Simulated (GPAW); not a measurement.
# Geometry or basis: what sets the conductance of a Pt chain with two Cl atoms in line

How well does a Pt chain with two Cl atoms in line conduct once its atoms have relaxed, and how much do cheaper levels lose?

Calculated with GPAW 26.7.0; GPAW LCAO, PAW setups; relaxation of the junction within the symmetry of its start, lead ends held, in the first sound run; inputs show where later runs differ.

### 1. Starting point

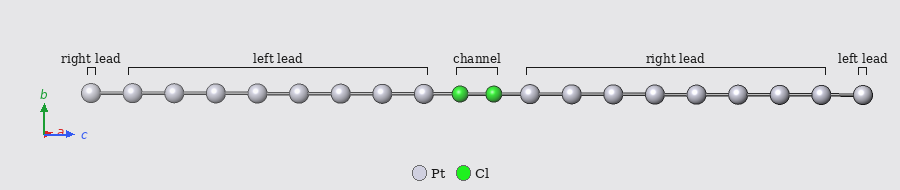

Start, viewed from the side, with the c axis across the page; platinum light grey, chlorine green. Some periodic images of atoms are drawn too.

The cell holds 18 atoms: 16 Pt and 2 Cl. Cell: a = 9.000 Å, b = 9.000 Å, c = 42.122 Å, α = 90.0°, β = 90.0°, γ = 90.0°. Regions: left lead, 8 atoms (8 Pt); channel, 2 atoms (2 Cl); right lead, 8 atoms (8 Pt). Vacuum lies along a and b. The structure is stacked along c, and the current runs across the ab planes.

### 2. Relaxation

Transmission follows bond lengths closely, so the atoms between the held lead ends are relaxed first, within whatever symmetry the start has.

run.py

```python
import json
from ase import Atoms
from ase.constraints import FixAtoms
from ase.optimize import BFGS
from gpaw import GPAW, FermiDirac

device = Atoms(
    ['Pt', 'Pt', 'Pt', 'Pt', 'Pt', 'Pt', 'Pt', 'Pt', 'Cl', 'Cl', 'Pt', 'Pt', 'Pt', 'Pt', 'Pt', 'Pt', 'Pt', 'Pt'],
    positions=[
        [4.50000, 4.50000, 1.20000],
        [4.50000, 4.50000, 3.60000],
        [4.50000, 4.50000, 6.00000],
        [4.50000, 4.50000, 8.40000],
        [4.50000, 4.50000, 10.80000],
        [4.50000, 4.50000, 13.20000],
        [4.50000, 4.50000, 15.60000],
        [4.50000, 4.50000, 18.00000],
        [4.50000, 4.50000, 20.09080],
        [4.50000, 4.50000, 22.03080],
        [4.50000, 4.50000, 24.12160],
        [4.50000, 4.50000, 26.52160],
        [4.50000, 4.50000, 28.92160],
        [4.50000, 4.50000, 31.32160],
        [4.50000, 4.50000, 33.72160],
        [4.50000, 4.50000, 36.12160],
        [4.50000, 4.50000, 38.52160],
        [4.50000, 4.50000, 40.92160]],
    cell=[[9.0, 0.0, 0.0], [0.0, 9.0, 0.0], [0.0, 0.0, 42.1216]],
    pbc=True)

device.set_constraint(FixAtoms([0, 1, 2, 3, 4, 5, 6, 11, 12, 13, 14, 15, 16, 17]))
device.calc = GPAW(mode='lcao', basis='dzp', xc='PBE', h=0.18,
                   kpts={'size': (1, 1, 2), 'gamma': True},
                   symmetry={'tolerance': 1e-3, 'extra_ids': [1, 1, 1, 1, 1, 1, 1, 0, 0, 0, 0, 1, 1, 1, 1, 1, 1, 1]},
                   occupations=FermiDirac(0.1), maxiter=250,
                   mixer=dict(beta=0.1, nmaxold=8, weight=100.0),
                   convergence=dict(density=0.0001), txt='relax.txt')
path = []
opt = BFGS(device, maxstep=0.15)
opt.attach(lambda: path.append((device.get_potential_energy(), device.positions.tolist(), device.get_forces().tolist())))
relaxed = bool(opt.run(fmax=0.05, steps=50))
json.dump(dict(relaxed=relaxed, path=path, positions=device.positions.tolist(), moments=device.get_magnetic_moments().tolist(),
               forces=device.get_forces(apply_constraint=False).tolist()), open('result.json', 'w'))
```

Run with:

```console
$ OMP_NUM_THREADS=1 OPENBLAS_NUM_THREADS=1 python run.py
```

Output:

```text
Step          Energy          fmax
BFGS:    0      -48.617951        4.376548
BFGS:    1      -49.252504        2.905643
BFGS:    2      -49.739767        0.732138
BFGS:    3      -49.751540        0.176138
BFGS:    4      -49.752720        0.155597
BFGS:    5      -49.302633        4.516592
BFGS:    6      -49.752778        0.063857
BFGS:    7      -49.752870        0.038568
```

The job ended after 18 min (1 thread of Arm Neoverse V1, shared host; peak memory 2.1 GiB).

Step by step:

```
step  energy less that of the first step (eV)  largest force (eV/Å)
   1                                   0.0000                4.3765
   2                                  -0.6428                2.9056
   3                                  -1.1397                0.7321
   4                                  -1.1518                0.1761
   5                                  -1.1532                0.1556
   6                                  -0.7062                4.5166
   7                                  -1.1535                0.0639
   8                                  -1.1537                0.0386
```

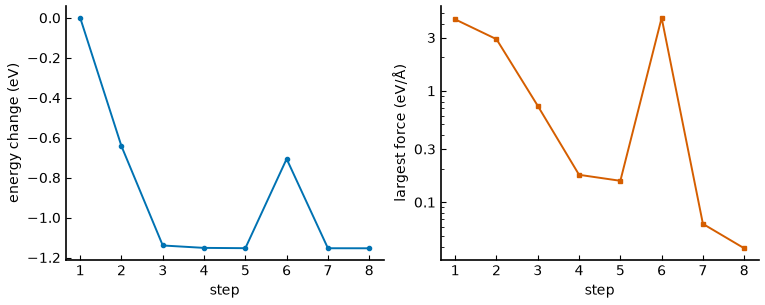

Energy and largest force along the relaxation.

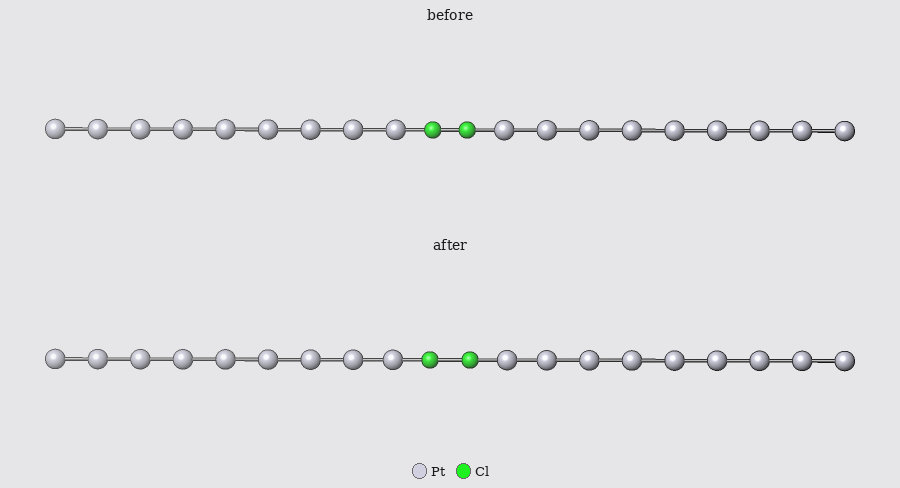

Before and after, at one scale.

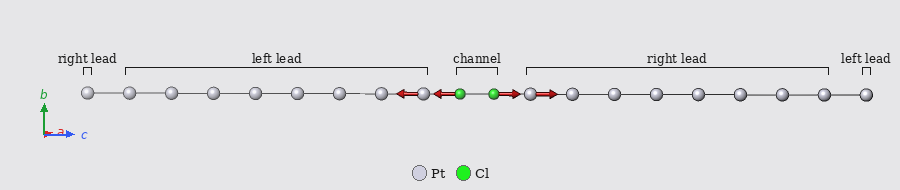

Displacements in the relaxation, exaggerated; the longest in the cell stands for 0.16 Å. Some periodic images of atoms are drawn too.

The atoms that moved most (Å):

```
atom     dx     dy      dz  length
Cl10  0.000  0.000   0.160   0.160
 Cl9  0.000  0.000  -0.160   0.160
Pt11  0.000  0.000   0.158   0.158
 Pt8  0.000  0.000  -0.158   0.158
```

The relaxation lowered the energy of the cell by 1.15 eV (energies extrapolated to zero smearing; the optimiser's log prints free energies). The largest force left on a free atom is 0.039 eV/Å.

### 3. Double-zeta polarised basis

The script solves lead and junction separately, takes H and S in the orbital basis, and joins semi-infinite leads through their self-energies; the dzp basis is the working standard.

This step: GPAW LCAO, PAW setups; Landauer transmission from Green's functions with principal layers (ASE), zero bias (GPAW 26.7.0).

run.py

```python
import json
import numpy as np
from ase import Atoms
from ase.transport.calculators import TransportCalculator
from gpaw import GPAW, FermiDirac
from gpaw.lcao.tools import get_lcao_hamiltonian
from scipy.linalg import eigh

# The junction with lead layers at both ends, along the third cell vector
device = Atoms(
    ['Pt', 'Pt', 'Pt', 'Pt', 'Pt', 'Pt', 'Pt', 'Pt', 'Cl', 'Cl', 'Pt', 'Pt', 'Pt', 'Pt', 'Pt', 'Pt', 'Pt', 'Pt'],
    positions=[
        [4.50000, 4.50000, 1.20000],
        [4.50000, 4.50000, 3.60000],
        [4.50000, 4.50000, 6.00000],
        [4.50000, 4.50000, 8.40000],
        [4.50000, 4.50000, 10.80000],
        [4.50000, 4.50000, 13.20000],
        [4.50000, 4.50000, 15.60000],
        [4.50000, 4.50000, 17.84216],
        [4.50000, 4.50000, 19.93097],
        [4.50000, 4.50000, 22.19063],
        [4.50000, 4.50000, 24.27944],
        [4.50000, 4.50000, 26.52160],
        [4.50000, 4.50000, 28.92160],
        [4.50000, 4.50000, 31.32160],
        [4.50000, 4.50000, 33.72160],
        [4.50000, 4.50000, 36.12160],
        [4.50000, 4.50000, 38.52160],
        [4.50000, 4.50000, 40.92160]],
    cell=[[9.0, 0.0, 0.0], [0.0, 9.0, 0.0], [0.0, 0.0, 42.1216]],
    pbc=True)

# One principal layer of the lead: the first 5 atoms of the device
lead = Atoms(
    ['Pt', 'Pt', 'Pt', 'Pt', 'Pt'],
    positions=[
        [4.50000, 4.50000, 1.20000],
        [4.50000, 4.50000, 3.60000],
        [4.50000, 4.50000, 6.00000],
        [4.50000, 4.50000, 8.40000],
        [4.50000, 4.50000, 10.80000]],
    cell=[[9.0, 0.0, 0.0], [0.0, 9.0, 0.0], [0.0, 0.0, 12.0]],
    pbc=True)

settings = dict(mode='lcao', basis='dzp', xc='PBE', h=0.2,
                occupations=FermiDirac(0.1), maxiter=250,
                mixer=dict(beta=0.1, nmaxold=8, weight=100.0),
                convergence=dict(density=0.0001))
energies = np.arange(-2, 2 + 1e-9, 0.025)
eta = 0.0001
n1, n2 = 1, 1
# k and -k transmit alike, so half of the mesh across the current serves
mesh = [(i, j) for i in range(n1) for j in range(n2) if (i, j) <= (-i % n1, -j % n2)]
weights = np.array([1 if (i, j) == (-i % n1, -j % n2) else 2 for i, j in mesh]) / (n1 * n2)

# [... helper functions left out ...]
fermi_lead = ground_state(lead, (1, 1, 10), 'lead.txt')
fermi_device = ground_state(device, (1, 1, 2), 'device.txt')
# [... loop over the mesh left out, but for ...]
        # Shift the lead onto the potential of the device's first layer
        shift = ((H[:, 0, 0] - H0[:, 0, 0]) / S0[0, 0]).real.mean()
# [...]
kT = 8.617333e-5 * 300
bias = [0.1, 0.2, 0.5, 1.0, 1.5, 2.0]
# [... integrals and printing left out ...]
```

Output:

```text
basis functions: device 458, principal layer 135
Fermi level: lead -4.5367 eV, device -4.5060 eV; lead shifted by -0.0079 eV
largest coupling past the next layer 8.09e-06 eV, largest misfit of the first layer 0.161 eV
  E-E_F (eV)   T (one spin)  [channel counts left out]
    -2.000    1.5680e+00
    -1.975    1.5589e+00
    -1.950    1.5505e+00
    -1.925    1.5428e+00
    -1.900    1.5359e+00
    -1.875    1.5297e+00
    -1.850    1.5242e+00
    -1.825    1.5194e+00
    -1.800    1.5152e+00
    -1.775    1.5118e+00
    -1.750    1.5091e+00
    -1.725    1.5068e+00
    -1.700    1.5042e+00
    -1.675    1.4997e+00
    -1.650    1.4897e+00
    -1.625    1.4789e+00
[...]
1.825    2.1176e-01
     1.850    2.1010e-01
     1.875    2.0848e-01
     1.900    2.0688e-01
     1.925    2.0530e-01
     1.950    2.0376e-01
     1.975    2.0224e-01
     2.000    2.0074e-01
conductance at 300 K: 1.8109 G0 a cell; thermopower -3.188 uV/K
current from the zero-bias T(E) at 0.1 V: 14.017 uA
current from the zero-bias T(E) at 0.2 V: 27.952 uA
current from the zero-bias T(E) at 0.5 V: 68.545 uA
current from the zero-bias T(E) at 1.0 V: 128.53 uA
current from the zero-bias T(E) at 1.5 V: 175.4 uA
current from the zero-bias T(E) at 2.0 V: 202.99 uA
```

Wall time 4.1 min (1 thread); peak memory 1.6 GiB.

Numbers from this step:

```yaml
conductance: 1.811 G₀
thermopower: -3.188 μV/K
largest_coupling_past_the_next_principal_layer: 8.09e-6 eV
largest_misfit_of_the_first_principal_layer: 0.1607 eV
shift_that_aligns_the_lead: -0.007942 eV
basis_functions_of_the_junction: 458
basis_functions_of_a_principal_layer: 135
transmission_at_the_fermi_level_one_spin: 1.816
```

One spin. The transmission, zone mean by energy, zero at the Fermi level:

```
energy (eV)  transmission, zone mean
    -2.0000                     1.57
    -1.7500                     1.51
    -1.5000                     1.14
    -1.2500                     1.10
    -1.0000                     1.06
    -0.7500                     1.08
    -0.5000                     1.21
    -0.2500                     1.51
     0.0000                     1.82
     0.2500                     1.88
     0.3000                     1.92
     0.5000                     1.57
     0.7500                    0.386
     1.0000                    0.309
     1.2500                    0.265
     1.5000                    0.237
     1.7500                    0.217
     2.0000                    0.201
```

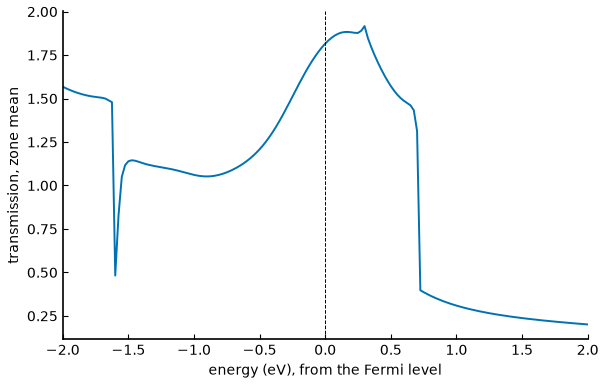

Transmission, zone mean against energy.

Not self-consistent under bias; the bias window is split evenly. The current through one cell, from the zero-bias transmission by bias:

```
bias (V)  current through one cell, from the zero-bias transmission (μA)
   0.100                                                            14.0
   0.200                                                            28.0
   0.500                                                            68.5
   1.000                                                             129
   1.500                                                             175
   2.000                                                             203
```

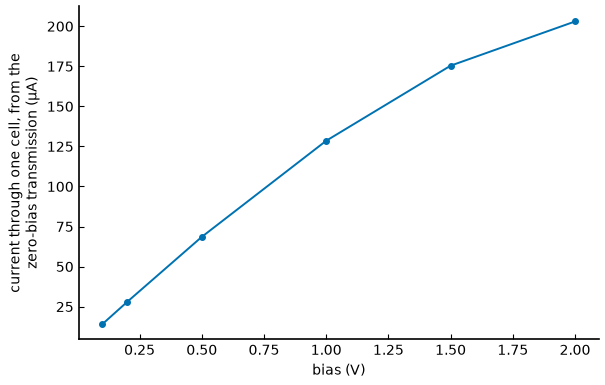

Current through one cell, from the zero-bias transmission against bias.

Table of transmission of the three most open eigenchannels by energy, zero at the Fermi level:

```
energy (eV)  channel 1  channel 2  channel 3
     -2.000      0.962      0.303      0.303
     -1.500      0.683      0.228      0.228
     -1.000      0.632      0.215      0.215
     -0.500      0.605      0.302      0.302
      0.000      0.890      0.463      0.463
      0.500      0.549      0.512      0.512
      1.000      0.309    6.4e-10          0
      1.500      0.237    6.6e-10          0
      2.000      0.201    6.7e-10          0
```

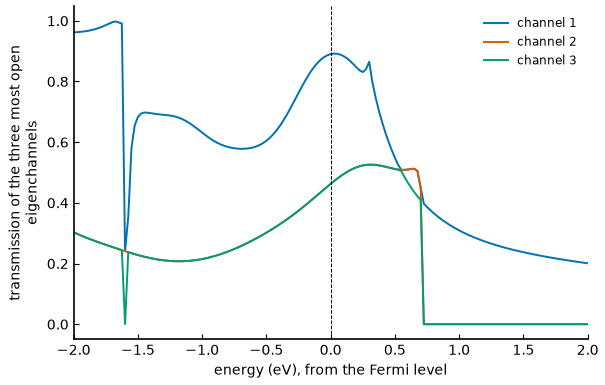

Transmission of the three most open eigenchannels against energy.

Couplings past the next layer reach 8.1e-6 eV, small enough to drop; the matrix elements of the cell's first layer differ from the bulk lead's by up to 0.16 eV. That layer keeps its own values in the calculation, and only beyond it is the lead taken as perfect. The Fermi levels of lead and junction count from different zeros of potential, one for each periodic cell; with both set to zero, the small remaining shift is what aligns them. Without spin-orbit coupling, which is large for these atoms, channel counts and T are those of the scalar-relativistic bands. By hand: G = 1.811 × 77.48 μS = 140 μS, a resistance of 7.13 kΩ; at 0.1 V a linear junction would pass 14.0 μA, and the integral over the bias window gives 14.0 μA. Mott's formula, S = -(π²/3)(k_B²T/e) d ln T/dE, has the prefactor 7.33 μV/K·eV at 300 K; T = 1.794 at -0.025 eV and 1.834 at 0.025 eV give a slope of 0.442 per eV and S = -3.24 μV/K, beside -3.19 μV/K from the thermal integral, which interpolates the same grid.

### 4. Single-zeta polarised basis

The second zeta is dropped, the polarisation orbitals stay.

Changes to run.py since step 3:

```diff
@@ -45,3 +45,3 @@
 
-settings = dict(mode='lcao', basis='dzp', xc='PBE', h=0.2,
+settings = dict(mode='lcao', basis='szp(dzp)', xc='PBE', h=0.2,
                 occupations=FermiDirac(0.1), maxiter=250,
```

Output:

```text
basis functions: device 258, principal layer 75
Fermi level: lead -4.6629 eV, device -4.6453 eV; lead shifted by -0.0054 eV
largest coupling past the next layer 8.13e-06 eV, largest misfit of the first layer 0.151 eV
  E-E_F (eV)   T (one spin)  [channel counts left out]
    -2.000    1.5927e+00
    -1.975    1.5810e+00
    -1.950    1.5699e+00
    -1.925    1.5593e+00
    -1.900    1.5492e+00
    -1.875    1.5395e+00
    -1.850    1.5303e+00
    -1.825    1.5215e+00
    -1.800    1.5132e+00
    -1.775    1.5053e+00
    -1.750    1.4979e+00
    -1.725    1.4910e+00
    -1.700    1.4847e+00
    -1.675    1.4790e+00
    -1.650    1.4742e+00
    -1.625    1.4702e+00
[...]
1.825    1.9543e-01
     1.850    1.9393e-01
     1.875    1.9246e-01
     1.900    1.9103e-01
     1.925    1.8962e-01
     1.950    1.8824e-01
     1.975    1.8688e-01
     2.000    1.8555e-01
conductance at 300 K: 1.8947 G0 a cell; thermopower -3.309 uV/K
current from the zero-bias T(E) at 0.1 V: 14.664 uA
current from the zero-bias T(E) at 0.2 V: 29.234 uA
current from the zero-bias T(E) at 0.5 V: 71.53 uA
current from the zero-bias T(E) at 1.0 V: 132.83 uA
current from the zero-bias T(E) at 1.5 V: 175.76 uA
current from the zero-bias T(E) at 2.0 V: 203.58 uA
```

Elapsed: 2.4 min, on 1 thread; peak memory 1.5 GiB.

This step gave:

* conductance: 1.895 G₀
* thermopower: -3.309 μV/K
* largest coupling past the next principal layer: 8.13e-6 eV
* largest misfit of the first principal layer: 0.1506 eV
* shift that aligns the lead: -0.005382 eV
* basis functions of the junction: 258
* basis functions of a principal layer: 75
* transmission at the Fermi level (one spin): 1.900

One spin. Transmission, zone mean against energy, zero at the Fermi level:

```
energy (eV)  transmission, zone mean
     -2.000                     1.59
     -1.800                     1.51
     -1.600                     1.47
     -1.400                     1.08
     -1.200                     1.10
     -1.000                     1.10
     -0.800                     1.11
     -0.600                     1.19
     -0.400                     1.37
     -0.200                     1.65
      0.000                     1.90
      0.150                     1.97
      0.200                     1.96
      0.400                     1.71
      0.600                     1.37
      0.800                    0.351
      1.000                    0.290
      1.200                    0.253
      1.400                    0.229
      1.600                    0.211
      1.800                    0.197
      2.000                    0.186
```

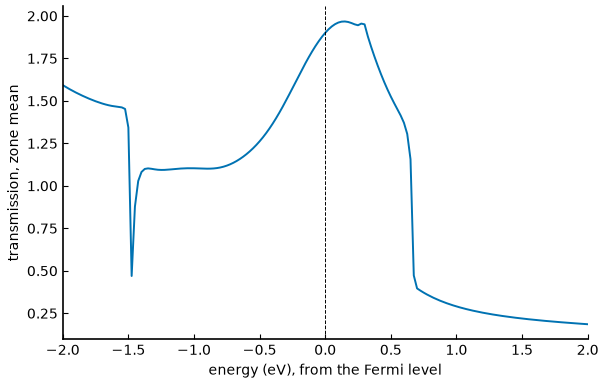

Transmission, zone mean against energy.

Not self-consistent under bias; the bias window is split evenly. Table of current through one cell, from the zero-bias transmission by bias:

```
bias (V)  current through one cell, from the zero-bias transmission (μA)
   0.100                                                            14.7
   0.200                                                            29.2
   0.500                                                            71.5
   1.000                                                             133
   1.500                                                             176
   2.000                                                             204
```

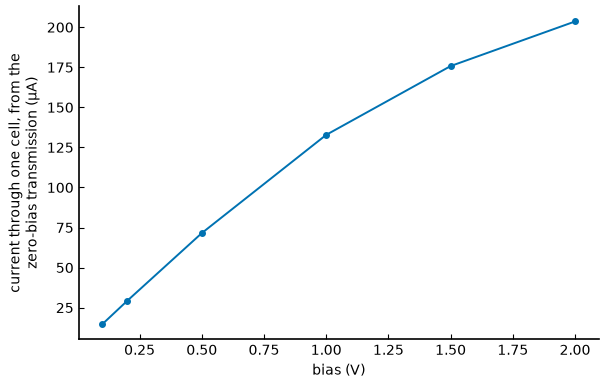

Current through one cell, from the zero-bias transmission against bias.

The transmission of the three most open eigenchannels by energy, zero at the Fermi level:

```
energy (eV)  channel 1  channel 2  channel 3
     -2.000      0.946      0.323      0.323
     -1.500      0.868      0.237      0.237
     -1.000      0.642      0.231      0.231
     -0.500      0.623      0.319      0.319
      0.000      0.920      0.490      0.490
      0.500      0.550      0.488      0.488
      1.000      0.290    4.5e-11          0
      1.500      0.219    4.5e-11          0
      2.000      0.186    4.3e-11          0
```

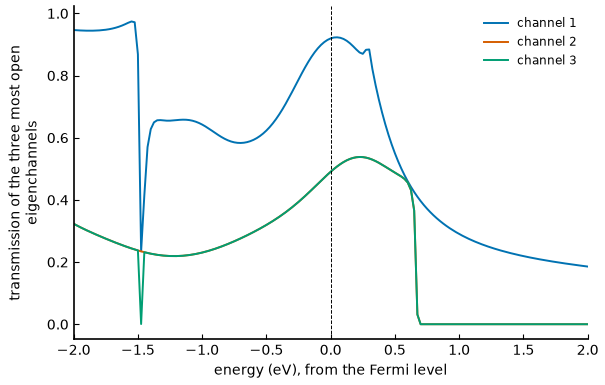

Transmission of the three most open eigenchannels against energy.

The conductance, 1.89 G₀, lies 4.6 % above that of the dzp run.

### 5. Minimal basis

The minimal basis is the cheapest rung: no second zeta and no polarisation.

Changes to run.py since step 4:

```diff
@@ -45,3 +45,3 @@
 
-settings = dict(mode='lcao', basis='szp(dzp)', xc='PBE', h=0.2,
+settings = dict(mode='lcao', basis='sz(dzp)', xc='PBE', h=0.2,
                 occupations=FermiDirac(0.1), maxiter=250,
```

Output:

```text
basis functions: device 200, principal layer 60
Fermi level: lead -4.6766 eV, device -4.6550 eV; lead shifted by -0.0034 eV
largest coupling past the next layer 8.11e-06 eV, largest misfit of the first layer 0.057 eV
  E-E_F (eV)   T (one spin)  [channel counts left out]
    -2.000    1.4566e+00
    -1.975    1.4462e+00
    -1.950    1.4363e+00
[...]
1.975    1.7094e-01
     2.000    1.6939e-01
conductance at 300 K: 1.573 G0 a cell; thermopower -2.796 uV/K
current from the zero-bias T(E) at 0.1 V: 12.167 uA
current from the zero-bias T(E) at 0.2 V: 24.214 uA
current from the zero-bias T(E) at 0.5 V: 58.718 uA
current from the zero-bias T(E) at 1.0 V: 107.13 uA
current from the zero-bias T(E) at 1.5 V: 140.51 uA
current from the zero-bias T(E) at 2.0 V: 164.49 uA
```

Run time: 1.8 min. Hardware: 1 thread; peak memory 1.4 GiB.

This step gave:

```yaml
conductance: 1.573 G₀
thermopower: -2.796 μV/K
largest_coupling_past_the_next_principal_layer: 8.11e-6 eV
largest_misfit_of_the_first_principal_layer: 0.05663 eV
shift_that_aligns_the_lead: -0.003389 eV
basis_functions_of_the_junction: 200
basis_functions_of_a_principal_layer: 60
transmission_at_the_fermi_level_one_spin: 1.580
```

The conductance, 1.57 G₀, lies 13 % below that of the dzp run.

### 6. RPBE in the dzp basis: xc = "RPBE"

Back in the dzp basis, the functional changes from PBE to RPBE, to set the spread between functionals beside that between bases.

Changes to run.py since step 5:

```diff
@@ -45,3 +45,3 @@
 
-settings = dict(mode='lcao', basis='sz(dzp)', xc='PBE', h=0.2,
+settings = dict(mode='lcao', basis='dzp', xc='RPBE', h=0.2,
                 occupations=FermiDirac(0.1), maxiter=250,
```

Output:

```text
basis functions: device 458, principal layer 135
Fermi level: lead -4.4322 eV, device -4.4049 eV; lead shifted by -0.0061 eV
largest coupling past the next layer 8.00e-06 eV, largest misfit of the first layer 0.153 eV
  E-E_F (eV)   T (one spin)  [channel counts left out]
    -2.000    1.5601e+00
    -1.975    1.5505e+00
    -1.950    1.5417e+00
[...]
1.975    2.0416e-01
     2.000    2.0266e-01
conductance at 300 K: 1.8068 G0 a cell; thermopower -3.278 uV/K
current from the zero-bias T(E) at 0.1 V: 13.986 uA
current from the zero-bias T(E) at 0.2 V: 27.893 uA
current from the zero-bias T(E) at 0.5 V: 68.436 uA
current from the zero-bias T(E) at 1.0 V: 128.33 uA
current from the zero-bias T(E) at 1.5 V: 174.63 uA
current from the zero-bias T(E) at 2.0 V: 202.21 uA
```

The job ended after 3.8 min (1 thread; peak memory 1.6 GiB).

Numbers from this step:

```yaml
conductance: 1.807 G₀
thermopower: -3.278 μV/K
largest_coupling_past_the_next_principal_layer: 8.00e-6 eV
largest_misfit_of_the_first_principal_layer: 0.1531 eV
shift_that_aligns_the_lead: -0.006145 eV
basis_functions_of_the_junction: 458
basis_functions_of_a_principal_layer: 135
transmission_at_the_fermi_level_one_spin: 1.811
```

The conductance, 1.81 G₀, lies 0.2 % below that of the dzp run.

(Part 1 of 2 ends here.)

[Logs are printed without paths, hosts, clocks, repeated set-up lines and the standing remarks that a program may print on its own settings, such as how far it seeks lower states.]

[Hosts, paths, dates, database ids (printed as entryN), source tags and the programs' standing remarks are cut or masked in the printed files.]
